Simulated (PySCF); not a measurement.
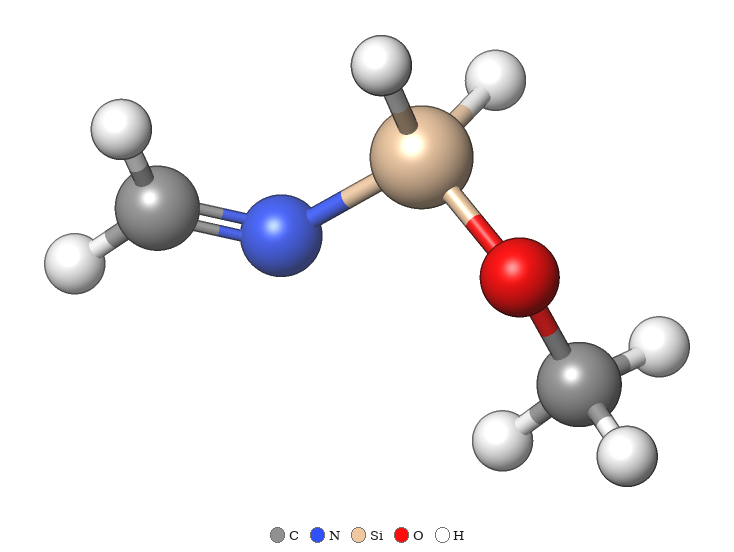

The computed structure is the end point of a PBE0-D3(BJ)/def2-SVP optimisation. No frequency run is at hand to confirm it as a minimum.

Give the structural formula.

SMILES: C=N[SiH2]OC

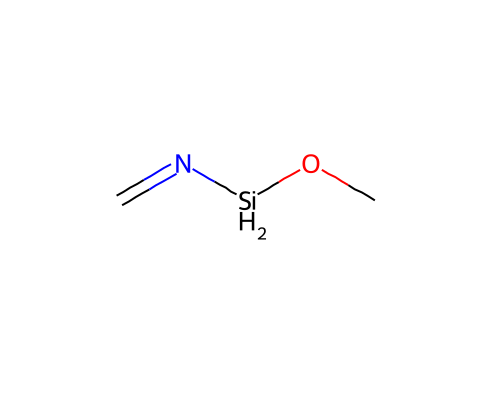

Run time: the PBE0-D3(BJ)/def2-SVP geometry optimisation behind this (12 atoms in its input) took 35 s (wall time) on one thread (processor not recorded).
